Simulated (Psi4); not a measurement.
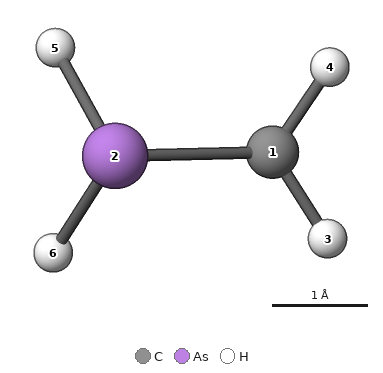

**Figure 1.** The structure as given in the input (ball-and-stick view, seen at a tilt; atoms are numbered from 1 in the order of the input).

## Property calculation of CH4As

CH4As, multiplicity 2, computed with MN15/def2-SVP, UKS (Psi4 1.11).

The geometry comes from this level: GFN2-xTB.

Input (calc.dat):
```
memory 1600 MB

molecule system {
  0 2
  C     -0.154790    -0.847590     0.019690
  As     0.571540     0.856690     0.335580
  H     -0.764110    -1.306580     0.785600
  H      0.411520    -1.556660    -0.568330
  H      0.666700     1.280320    -1.099250
  H     -0.730860     1.573820     0.526700
  symmetry c1
}

set globals {
  basis                def2-SVP
  reference            uks
  puream               true
  scf_type             pk
  dft_radial_points    250
  dft_spherical_points 1202
  maxiter              150
}

e_tot, wfn = energy('mn15', return_wfn=True)
oeprop(wfn, 'DIPOLE', 'QUADRUPOLE', 'MULLIKEN_CHARGES', 'LOWDIN_CHARGES')
print_variables()
```

Machine: 1 thread of Intel Xeon (Granite Rapids), 64 GiB of memory available, shared host.

Launched with:
```bash
psi4 -i calc.dat -o calc.out -n 1
```

Output:
```
Psi4 1.11 release

   => Loading Basis Set <=

    Name: DEF2-SVP
    Role: ORBITAL
    Keyword: BASIS

         ---------------------------------------------------------
                                   SCF
                              UKS Reference
                        1 Threads,   1525 MiB Core
         ---------------------------------------------------------

  ==> Geometry <==

    Molecular point group: c1
    Full point group: C1

    Geometry (in Angstrom), charge = 0, multiplicity = 2:

       Center              X                  Y                   Z               Mass
    ------------   -----------------  -----------------  -----------------  -----------------
         C           -0.600550381927    -1.441351527032    -0.255401944145    12.000000000000
         AS           0.125779618073     0.262928472968     0.060488055855    74.921594570000
         H           -1.209870381927    -1.900341527032     0.510508055855     1.007825032230
         H           -0.034240381927    -2.150421527032    -0.843421944145     1.007825032230
         H            0.220939618073     0.686558472968    -1.374341944145     1.007825032230
         H           -1.176620381927     0.980058472968     0.251608055855     1.007825032230

  Running in c1 symmetry.

  Rotational constants: A =      2.74593  B =      0.34917  C =      0.33606 [cm^-1]
  Rotational constants: A =  82321.00489  B =  10467.89710  C =  10074.75740 [MHz]
  Nuclear repulsion =  102.154768918292945

  Charge       = 0
  Multiplicity = 2
  Electrons    = 43
  Nalpha       = 22
  Nbeta        = 21

  ==> Algorithm <==

  SCF Algorithm Type is PK.
  DIIS enabled.
  MOM disabled.
  Fractional occupation disabled.
  Guess Type is SAD.
  Energy threshold   = 1.00e-06
  Density threshold  = 1.00e-06
  Integral threshold = 1.00e-12

  ==> Primary Basis <==

  Basis Set: DEF2-SVP
    Blend: DEF2-SVP
    Number of shells: 30
    Number of basis functions: 66
    Number of Cartesian functions: 70
    Spherical Harmonics?: true
    Max angular momentum: 2

  ==> DFT Potential <==

   => LibXC <=

    Version 7.1.2

   => Composite Functional: MN15 <=

   MN15 Hybrid Meta-GGA Exchange-Correlation Functional

    Deriv               =              1
    GGA                 =           TRUE
    Meta                =           TRUE

    Exchange Hybrid     =           TRUE
    MP2 Hybrid          =          FALSE

   => Exchange Functionals <=

    1.0000   XC_HYB_MGGA_X_MN15

   => Exact (HF) Exchange <=

    0.4400               HF

   => Correlation Functionals <=

    1.0000   XC_MGGA_C_MN15

   => LibXC Density Thresholds  <==

    XC_MGGA_C_MN15:  1.00E-15
    XC_HYB_MGGA_X_MN15:  1.00E-15

   => Molecular Quadrature <=

    Radial Scheme          =       TREUTLER
    Pruning Scheme         =           NONE
    Nuclear Scheme         =       TREUTLER

    Blocking Scheme        =         OCTREE
    BS radius alpha        =              1
    Pruning alpha          =              1
    Radial Points          =            250
    Spherical Points       =           1202
    Total Points           =        1700333
    Total Blocks           =          11018
    Max Points             =            256
    Max Functions          =             66
    Weights Tolerance      =       1.00E-15

  ==> Integral Setup <==

  Using in-core PK algorithm.
   Calculation information:
      Number of atoms:                   6
      Number of AO shells:              30
      Number of primitives:             62
      Number of atomic orbitals:        70
      Number of basis functions:        66

      Integral cutoff                 1.00e-12
      Number of threads:                 1

  Performing in-core PK
  Using 4890732 doubles for integral storage.
  We computed 106671 shell quartets total.
  Whereas there are 108345 unique shell quartets.

  ==> DiskJK: Disk-Based J/K Matrices <==

    J tasked:                  Yes
    K tasked:                  Yes
    wK tasked:                  No
    Memory [MiB]:              144
    Schwarz Cutoff:          1E-12

  Cached 14.3% of DFT collocation blocks in 0.916 [GiB].

  Minimum eigenvalue in the overlap matrix is 6.2509738193E-03.
  Reciprocal condition number of the overlap matrix is 1.3594554636E-03.
    Using symmetric orthogonalization.

  ==> Pre-Iterations <==

  SCF Guess: Superposition of Atomic Densities via on-the-fly atomic UHF (no occupation information).

   -------------------------
    Irrep   Nso     Nmo
   -------------------------
     A         66      66
   -------------------------
    Total      66      66
   -------------------------

  ==> Iterations <==

                        Total Energy        Delta E     RMS |[F,P]|

   @UKS iter SAD: -2272.88782542119225   -2.27289e+03   0.00000e+00
   @UKS iter   1: -2275.10193211313481   -2.21411e+00   3.49745e-02 DIIS/ADIIS
   @UKS iter   2: -2274.78371739402746    3.18215e-01   4.70291e-02 DIIS/ADIIS
   @UKS iter   3: -2276.21971083952985   -1.43599e+00   1.35716e-03 DIIS/ADIIS
   @UKS iter   4: -2276.22156930168740   -1.85846e-03   7.74903e-04 DIIS/ADIIS
   @UKS iter   5: -2276.22314511761351   -1.57582e-03   1.33960e-04 DIIS/ADIIS
   @UKS iter   6: -2276.22320959300487   -6.44754e-05   3.23402e-05 DIIS
   @UKS iter   7: -2276.22322139851894   -1.18055e-05   1.54213e-05 DIIS
   @UKS iter   8: -2276.22322324984543   -1.85133e-06   3.64683e-06 DIIS
   @UKS iter   9: -2276.22322336625166   -1.16406e-07   1.07915e-06 DIIS
   @UKS iter  10: -2276.22322337953483   -1.32832e-08   3.56928e-07 DIIS
  Energy and wave function converged.

  ==> Post-Iterations <==

   Electrons on quadrature grid:
      Nalpha   =   21.9999999962 ; deviation = -3.827e-09
      Nbeta    =   20.9999999961 ; deviation = -3.881e-09
      Ntotal   =   42.9999999923 ; deviation = -7.708e-09

   @Spin Contamination Metric:   4.904182110E-03
   @S^2 Expected:                7.500000000E-01
   @S^2 Observed:                7.549041821E-01
   @S   Expected:                5.000000000E-01
   @S   Observed:                5.000000000E-01

    Orbital Energies [Eh]
    ---------------------

    Alpha Occupied:

       1A   -423.094145     2A    -52.689992     3A    -47.745409
       4A    -47.745130     5A    -47.743034     6A    -10.062853
       7A     -6.666813     8A     -4.967103     9A     -4.966511
      10A     -4.961531    11A     -1.701175    12A     -1.701043
      13A     -1.697144    14A     -1.696980    15A     -1.695056
      16A     -0.752922    17A     -0.623181    18A     -0.475610
      19A     -0.404793    20A     -0.389139    21A     -0.339731
      22A     -0.232357

    Alpha Virtual:

      23A      0.058754    24A      0.063388    25A      0.122589
      26A      0.162179    27A      0.181024    28A      0.332637
      29A      0.348092    30A      0.391553    31A      0.407417
      32A      0.449688    33A      0.456341    34A      0.498657
      35A      0.527809    36A      0.566179    37A      0.567190
      38A      0.611537    39A      0.681654    40A      0.732571
      41A      0.733080    42A      0.736620    43A      0.918633
      44A      0.918825    45A      1.250305    46A      1.438119
      47A      1.441380    48A      1.513810    49A      1.618207
      50A      1.650359    51A      1.693724    52A      1.758795
      53A      1.871778    54A      1.888056    55A      2.000789
      56A      2.038795    57A      2.114980    58A      2.176389
      59A      2.366011    60A      2.704669    61A      2.760497
      62A      2.786657    63A      2.791672    64A      2.880677
      65A      2.907631    66A      2.963895

    Beta Occupied:

       1A   -423.094096     2A    -52.689855     3A    -47.745411
       4A    -47.745232     5A    -47.742701     6A    -10.056010
       7A     -6.666773     8A     -4.967065     9A     -4.966524
      10A     -4.961448    11A     -1.701305    12A     -1.701128
      13A     -1.697027    14A     -1.696862    15A     -1.694799
      16A     -0.725412    17A     -0.605467    18A     -0.462990
      19A     -0.390506    20A     -0.383674    21A     -0.306142

    Beta Virtual:

      22A     -0.037898    23A      0.059433    24A      0.069891
      25A      0.124511    26A      0.162795    27A      0.176980
      28A      0.333372    29A      0.346488    30A      0.389083
      31A      0.407548    32A      0.457591    33A      0.465725
      34A      0.514652    35A      0.538875    36A      0.565171
      37A      0.604283    38A      0.636797    39A      0.698150
      40A      0.700705    41A      0.712270    42A      0.736709
      43A      0.911703    44A      0.913685    45A      1.234911
      46A      1.428953    47A      1.438081    48A      1.508149
      49A      1.616501    50A      1.624609    51A      1.684995
      52A      1.740662    53A      1.873789    54A      1.936689
      55A      2.011781    56A      2.017619    57A      2.149551
      58A      2.206985    59A      2.324812    60A      2.692670
      61A      2.710850    62A      2.759091    63A      2.766870
      64A      2.802970    65A      2.879600    66A      2.953504

    Final Occupation by Irrep:
              A
    DOCC [    21 ]
    SOCC [     1 ]
    NA   [    22 ]
    NB   [    21 ]

  @UKS Final Energy: -2276.22322337953483

   => Energetics <=

    Nuclear Repulsion Energy =            102.1547689182929446
    One-Electron Energy =               -3369.7869748032508141
    Two-Electron Energy =                1042.8538921317424411
    DFT Exchange-Correlation Energy =     -51.4449096263197845
    Empirical Dispersion Energy =           0.0000000000000000
    VV10 Nonlocal Energy =                  0.0000000000000000
    Total Energy =                      -2276.2232233795348293

  UHF NO Occupations:
  HONO-2 :   20  A 1.9993469
  HONO-1 :   21  A 1.9990752
  HONO-0 :   22  A 1.0000000
  LUNO+0 :   23  A 0.0009248
  LUNO+1 :   24  A 0.0006531
  LUNO+2 :   25  A 0.0005040
  LUNO+3 :   26  A 0.0002996

Computation Completed

Properties will be evaluated at   0.000000,   0.000000,   0.000000 [a0]

Properties computed using the SCF density matrix

 Multipole Moments:

 ------------------------------------------------------------------------------------
     Multipole            Electronic (a.u.)      Nuclear  (a.u.)        Total (a.u.)
 ------------------------------------------------------------------------------------

 L = 1.  Multiply by 2.5417464519 to convert [e a0] to [Debye]
 Dipole X            :          3.0612706           -3.1225200           -0.0612494
 Dipole Y            :          4.3557562           -4.4514685           -0.0957123
 Dipole Z            :          1.8401856           -1.8745206           -0.0343350
 Magnitude           :                                                    0.1187064

 ------------------------------------------------------------------------------------

	total time  =         80 seconds =       1.33 minutes

Properties will be evaluated at   0.000000,   0.000000,   0.000000 [a0]
OEProp: No title given, name of density matrix used for the following properties is 'SCF alpha density'

 Multipole Moments:

 ------------------------------------------------------------------------------------
     Multipole            Electronic (a.u.)      Nuclear  (a.u.)        Total (a.u.)
 ------------------------------------------------------------------------------------

 L = 1.  Multiply by 2.5417464519 to convert [e a0] to [Debye]
 Dipole X            :          3.0612706           -3.1225200           -0.0612494
 Dipole Y            :          4.3557562           -4.4514685           -0.0957123
 Dipole Z            :          1.8401856           -1.8745206           -0.0343350
 Magnitude           :                                                    0.1187064

 L = 2.  Multiply by 1.3450342976 to convert [e a0^2] to [Debye ang]
 Quadrupole XX       :        -39.9786038           19.9417190          -20.0368849
 Quadrupole XY       :        -27.6686879           27.3411403           -0.3275477
 Quadrupole XZ       :         -1.2688821           -0.0610773           -1.3299594
 Quadrupole YY       :       -105.5710999           87.1832224          -18.3878776
 Quadrupole YZ       :        -10.5756208           10.2852899           -0.2903309
 Quadrupole ZZ       :        -31.7954399           12.2709748          -19.5244651
 Traceless XX        :         19.1364441          -19.8569198           -0.7204757
 Traceless YY        :        -46.4560520           47.3845837            0.9285316
 Traceless ZZ        :         27.3196080          -27.5276639           -0.2080559

 ------------------------------------------------------------------------------------
  Mulliken Charges: (a.u.)
   Center  Symbol    Alpha    Beta     Spin     Total
       1     C     3.62320  2.58143  1.04176 -0.20463
       2    AS    16.41314 16.40973  0.00341  0.17713
       3     H     0.44544  0.50252 -0.05708  0.05203
       4     H     0.44544  0.50248 -0.05704  0.05208
       5     H     0.53655  0.50167  0.03488 -0.03823
       6     H     0.53623  0.50215  0.03408 -0.03839

   Total alpha = 22.00000, Total beta = 21.00000, Total charge =  0.00000

  Lowdin Charges: (a.u.)
   Center  Symbol    Alpha    Beta     Spin     Total
       1     C     3.53300  2.65260  0.88040 -0.18561
       2    AS    16.41016 16.32953  0.08063  0.26032
       3     H     0.49046  0.49558 -0.00512  0.01396
       4     H     0.49042  0.49556 -0.00514  0.01402
       5     H     0.53812  0.51320  0.02492 -0.05131
       6     H     0.53784  0.51354  0.02431 -0.05138

  Total alpha = 22.00000, Total beta = 21.00000, Total charge =  0.00000

  Variable Map:
  ----------------------------------------------------------------------------
  "CURRENT ENERGY"              =>   -2276.223223379535
  "CURRENT REFERENCE ENERGY"    =>   -2276.223223379535
  "DD SOLVATION ENERGY"         =>       0.000000000000
  "DFT FUNCTIONAL TOTAL ENERGY" =>   -2276.223223379535
  "DFT TOTAL ENERGY"            =>   -2276.223223379535
  "DFT VV10 ENERGY"             =>       0.000000000000
  "DFT XC ENERGY"               =>     -51.444909626320
  "GRID ELECTRONS ALPHA"        =>      21.999999996173
  "GRID ELECTRONS BETA"         =>      20.999999996119
  "GRID ELECTRONS TOTAL"        =>      42.999999992292
  "NUCLEAR REPULSION ENERGY"    =>     102.154768918293
  "ONE-ELECTRON ENERGY"         =>   -3369.786974803251
  "PCM POLARIZATION ENERGY"     =>       0.000000000000
  "PE ENERGY"                   =>       0.000000000000
  "SCF ITERATION ENERGY"        =>   -2276.223223379535
  "SCF ITERATIONS"              =>      10.000000000000
  "SCF TOTAL ENERGY"            =>   -2276.223223379535
  "TWO-ELECTRON ENERGY"         =>    1042.853892131742
  "XC GRID RADIAL POINTS"       =>     250.000000000000
  "XC GRID SPHERICAL POINTS"    =>    1202.000000000000
  "XC GRID TOTAL POINTS"        => 1700333.000000000000

  Array Variable Map:
  ----------------------------------------------------------------------------
  "CURRENT DIPOLE"              =>      -0.061249408708 ... -0.034334991432 1 by 3
  "DIPOLE"                      =>      -0.061249408708 ... -0.034334991432 1 by 3
  "QUADRUPOLE"                  =>     -20.036884870402 ... -19.524465070657 1 by 6
  "SCF DIPOLE"                  =>      -0.061249408708 ... -0.034334991432 1 by 3
  "SCF TOTAL ENERGIES"          =>   -2272.887825421192 ... -2276.223223379535 1 by 11

    Psi4 run time: 0:01:20.50
```

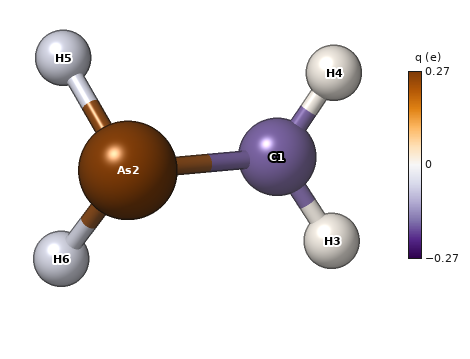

**Figure 2.** Löwdin charges, as the colour of each atom (ball-and-stick view, seen at a tilt; atoms are numbered from 1 in the order of the input). By element: C −0.19, As +0.26 and H −0.05 to +0.01 e.

Summary:

```csv
quantity,value
outcome,converged
total energy,−2276.223223 hartree
basis functions,66
⟨S²⟩,0.755
dipole moment,0.30 D
wall time,82 s
peak memory,1.4 GiB
```
